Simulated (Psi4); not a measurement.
# BH4O− (SMILES [BH3-]O): levels of theory compared

Wanted: a comparison of 6 runs (HF/3-21G, HSE06/6-31G*, MP2/pcseg-2, SCS-MP2/cc-pVDZ-DK, UOMP2/heavy-aug-cc-pVDZ) of BH4O−. 

Program for the calculation: Psi4 1.11.

## Step 1: The structure to begin with

BH4O−: 6 atoms, total charge -1, spin state singlet. SMILES: `[BH3-]O`. Geometry: relaxed at GFN2-xTB.

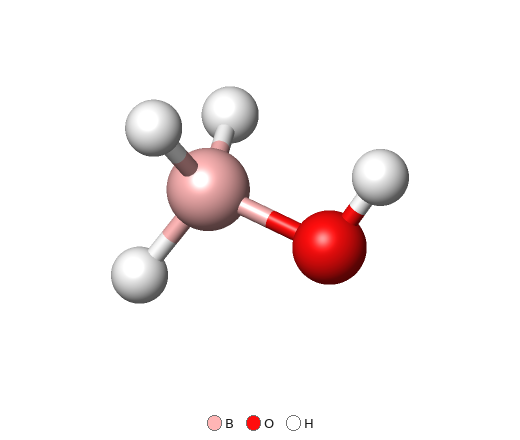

Viewed from a chosen angle; boron pink, oxygen red, hydrogen white.

## Step 2: A single-point energy at HF/3-21G (run 1)

Input file bh4o.xyz:

```xyz
6
BH4O
B     -0.074670    -0.173680    -0.316420
O     -0.013550     1.016190     0.603980
H      1.062740    -0.650510    -0.499740
H     -0.542300     0.195170    -1.379270
H     -0.789000    -1.072510     0.169030
H      0.356770     0.685330     1.422430
```

Input file run.py:

```python
import numpy as np
from ase.calculators.psi4 import Psi4
from ase.io import read

atoms = read('bh4o.xyz')
calc = Psi4(atoms=atoms, method='scf', basis='3-21G', memory='1600MB', num_threads=1, charge=-1, multiplicity=1, label='bh4o')
calc.psi4.set_options({'puream': True, 'e_convergence': 1e-09, 'd_convergence': 1e-08, 'scf_type': 'pk'})
atoms.calc = calc

print(f'energy: {atoms.get_potential_energy():.6f} eV')
```

Command:

```
$ python run.py
```

bh4o.dat:

```text
[...]
  Running in c1 symmetry.
[...]
  Nuclear repulsion =   33.272252130286205
[...]
  Multiplicity = 1
[...]
  Nalpha       = 9
  Nbeta        = 9
[...]
    Number of basis functions: 26
[...]
   @RHF iter   1:  -101.20652410503767   -8.52665e-01   1.63913e-02 ADIIS/DIIS
[...]
   @RHF iter  11:  -101.29643060927219   -5.68434e-14   1.87132e-09 DIIS
[...]
    Orbital Energies [Eh]
    ---------------------
    Doubly Occupied:
       1A    -20.158359     2A     -7.266294     3A     -1.041139
       4A     -0.451232     5A     -0.350584     6A     -0.262931
       7A     -0.248455     8A     -0.162783     9A     -0.130067
[...]
  @RHF Final Energy:  -101.29643060927219
   => Energetics <=
    Nuclear Repulsion Energy =             33.2722521302862049
    One-Electron Energy =                -208.9936801100237744
    Two-Electron Energy =                  74.4249973704653769
    Total Energy =                       -101.2964306092721927
[...]
 Multipole Moments:
 ------------------------------------------------------------------------------------
     Multipole            Electronic (a.u.)      Nuclear  (a.u.)        Total (a.u.)
 ------------------------------------------------------------------------------------
 L = 1.  Multiply by 2.5417464519 to convert [e a0] to [Debye]
 Dipole X            :          0.0310205            0.2395688            0.2705893
 Dipole Y            :          2.4096852           -1.8370673            0.5726180
 Dipole Z            :          1.6098964           -0.4962490            1.1136474
 Magnitude           :                                                    1.2811403
[...]
```

On the terminal:

```text
energy: -2756.416276 eV
```

It took 1.4 s on 1 thread of Intel Xeon 6975P-C (Granite Rapids), shared host; peak memory 0.19 GiB.

## Step 3: The response to a field at HSE06/6-31G(d) (Cartesian functions) (run 2)

Input file calc.in:

```
memory 1.6 GB

molecule system {
  -1 1
  B     -0.074670    -0.173680    -0.316420
  O     -0.013550     1.016190     0.603980
  H      1.062740    -0.650510    -0.499740
  H     -0.542300     0.195170    -1.379270
  H     -0.789000    -1.072510     0.169030
  H      0.356770     0.685330     1.422430
  units angstrom
}

set scf_type pk

properties("hse06/6-31G*", properties=['dipole_polarizabilities'])
```

Command:

```
$ psi4 calc.in calc.out -n 1
```

calc.out:

```text
[...]
  Running in c1 symmetry.
[...]
  Nuclear repulsion =   33.272252130286205
[...]
  Multiplicity = 1
[...]
  Nalpha       = 9
  Nbeta        = 9
[...]
    Number of basis functions: 38
[...]
   @RKS iter   1:  -102.12706139390602   -3.58705e-01   1.85657e-02 ADIIS/DIIS
[...]
   @RKS iter   8:  -102.37259668298132   -1.15433e-09   1.81691e-07 DIIS
[...]
    Orbital Energies [Eh]
    ---------------------
    Doubly Occupied:
       1A    -18.923476     2A     -6.473293     3A     -0.721495
       4A     -0.257754     5A     -0.177314     6A     -0.085446
       7A     -0.084188     8A     -0.019485     9A      0.021049
[...]
  @RKS Final Energy:  -102.37259668298132
   => Energetics <=
    Nuclear Repulsion Energy =             33.2722521302862049
    One-Electron Energy =                -209.8223171987397393
    Two-Electron Energy =                  85.3048759829540302
    DFT Exchange-Correlation Energy =     -11.1274075974818185
    Empirical Dispersion Energy =           0.0000000000000000
    VV10 Nonlocal Energy =                  0.0000000000000000
    Total Energy =                       -102.3725966829813245
[...]
 Multipole Moments:
 ------------------------------------------------------------------------------------
     Multipole            Electronic (a.u.)      Nuclear  (a.u.)        Total (a.u.)
 ------------------------------------------------------------------------------------
 L = 1.  Multiply by 2.5417464519 to convert [e a0] to [Debye]
 Dipole X            :         -0.0001864            0.2395688            0.2393824
 Dipole Y            :          2.4831626           -1.8370673            0.6460953
 Dipole Z            :          1.5695578           -0.4962490            1.0733087
 Magnitude           :                                                    1.2754351
[...]
```

Run time: 16 s. Hardware: 1 thread of Intel Xeon 6975P-C (Granite Rapids), shared host; peak memory 0.35 GiB.

Runs 3 to 5 aren't shown in full; the table further down has their settings and results.

## Step 4: The energy at UOMP2/heavy-aug-cc-pVDZ (density fitting, density fitting for correlation) (run 6)

Input file job.json:

```json
{
 "schema_name": "qcschema_input",
 "schema_version": 1,
 "molecule": {
  "schema_name": "qcschema_molecule",
  "schema_version": 2,
  "symbols": ["B", "O", "H", "H", "H", "H"],
  "geometry": [-0.14110585, -0.32820763, -0.59794714, -0.02560579, 1.92032079, 1.14135678, 2.00828754, -1.22928574, -0.94437173, -1.02479848, 0.36881785, -2.60644255, -1.49099391, -2.02675017, 0.31942041, 0.67419759, 1.295086, 2.68800313],
  "molecular_charge": -1,
  "molecular_multiplicity": 1
 },
 "driver": "energy",
 "model": {
  "method": "omp2",
  "basis": "heavy-aug-cc-pVDZ"
 },
 "keywords": {
  "reference": "uhf",
  "scf_type": "df",
  "mp2_type": "df"
 }
}
```

Command:

```
$ psi4 --qcschema job.json -n 1 --memory 1600MB
```

stdout:

```text
[...]
  Running in c1 symmetry.
[...]
  Nuclear repulsion =   33.272252168392264
[...]
  Multiplicity = 1
[...]
  Nalpha       = 9
  Nbeta        = 9
[...]
    Number of basis functions: 66
[...]
   @DF-UHF iter   1:  -101.74949829674831   -8.24113e-01   7.90250e-03 DIIS/ADIIS
[...]
   @DF-UHF iter  11:  -101.88946080541558   -2.85638e-12   4.75268e-09 DIIS
[...]
   @S^2 Observed:               -5.329070518E-15
[...]
  @DF-UHF Final Energy:  -101.88946080541558
   => Energetics <=
    Nuclear Repulsion Energy =             33.2722521683922636
    One-Electron Energy =                -209.3264397045718965
    Two-Electron Energy =                  74.1647267307640448
    Total Energy =                       -101.8894608054155810
  UHF NO Occupations:
  HONO-2 :    7  A 2.0000000
  HONO-1 :    8  A 2.0000000
[...]
 Multipole Moments:
 ------------------------------------------------------------------------------------
     Multipole            Electronic (a.u.)      Nuclear  (a.u.)        Total (a.u.)
 ------------------------------------------------------------------------------------
 L = 1.  Multiply by 2.5417464519 to convert [e a0] to [Debye]
 Dipole X            :          0.0071293            0.2395688            0.2466981
 Dipole Y            :          2.4227186           -1.8370673            0.5856513
 Dipole Z            :          1.5518305           -0.4962490            1.0555815
 Magnitude           :                                                    1.2321119
[...]
	DF-SCS-MP2 Total Energy (a.u.)     :  -102.22921773132497
	DF-SOS-MP2 Total Energy (a.u.)     :  -102.22905530811137
[...]
	DF-SCS-OMP2 Total Energy (a.u.)    :  -102.23231647579051
	DF-SOS-OMP2 Total Energy (a.u.)    :  -102.20500040474342
	DF-SCS(N)-OMP2 Total Energy (a.u.) :  -102.02927045736575
[...]
	DF-OMP2 Total Energy (a.u.)        :  -102.23362215064408
[...]
```

The result, in JSON:

```text
{
 "driver": "energy",
 "model": {
  "method": "omp2",
  "basis": "heavy-aug-cc-pVDZ"
 },
 "success": true,
 "return_result": -102.23362215064408,
 "properties": {
  "calcinfo_nbasis": 66,
  "calcinfo_nmo": 66,
  "calcinfo_nalpha": 9,
  "calcinfo_nbeta": 9,
  "calcinfo_natom": 6,
  "nuclear_repulsion_energy": 33.272252168392264,
  "return_energy": -102.23362215064408,
  "scf_one_electron_energy": -209.3264397045719,
  "scf_two_electron_energy": 74.16472673076404,
  "scf_dipole_moment": [0.24669812849202022, 0.585651324241752, 1.0555814705741013],
  "scf_total_energy": -101.88946080541558,
  "scf_iterations": 11,
  "mp2_same_spin_correlation_energy": -0.07885523180133731,
  "mp2_opposite_spin_correlation_energy": -0.26122654053522665,
  "mp2_singles_energy": 0.0,
  "mp2_doubles_energy": -0.340081772336564,
  "mp2_correlation_energy": -0.34008177233656056,
  "mp2_total_energy": -102.22954257775214
 }
}
```

It took 4.2 s on 1 thread of Intel Xeon 6975P-C (Granite Rapids), shared host; peak memory 0.23 GiB.

## Step 5: All runs side by side

```
run                                                                       level            task  Cartesian functions  symmetry  energy (Eh)  HOMO energy (eV)  LUMO energy (eV)  HOMO–LUMO gap (eV)  wall time
  1                                                                    HF/3-21G          energy                   no        c1  -101.296431             -3.54             13.48               17.02      1.4 s
  2                                          HSE06/6-31G* (Cartesian functions)  polarizability                  yes      auto  -102.372597              0.57              8.24                7.67       16 s
  3                                                                 MP2/pcseg-2          energy                   no        c1  -102.310994             -4.26              7.69               11.96      7.8 s
  4                                                          SCS-MP2/cc-pVDZ-DK          energy                   no        c1  -102.184751             -3.87             10.91               14.78      1.9 s
  5                                                  SCS-MP2/cc-pVDZ-DK (sfX2C)          energy                   no        c1  -102.247709             -3.87             10.90               14.77        2 s
  6  UOMP2/heavy-aug-cc-pVDZ (density fitting, density fitting for correlation)          energy                   no      auto  -102.233622             -4.19              5.03                9.22      4.2 s
```

## Step 6: Results

```
                                                    quantity          value
                                         run 6: total energy  -102.23362 Eh
                  run 6: HOMO energy (Hartree–Fock orbitals)       -4.19 eV
                  run 6: LUMO energy (Hartree–Fock orbitals)        5.03 eV
run 6: HOMO–LUMO gap (to an unbound level, set by the basis)        9.22 eV
                                   run 6: correlation energy     -344.2 mEh
```

In words: In run 2 the HOMO lies above zero, so the outermost electron may be held by the basis alone. In run 4 relativity is left out where basis or elements ask for it. All runs together took 33 s, the longest 16 s.
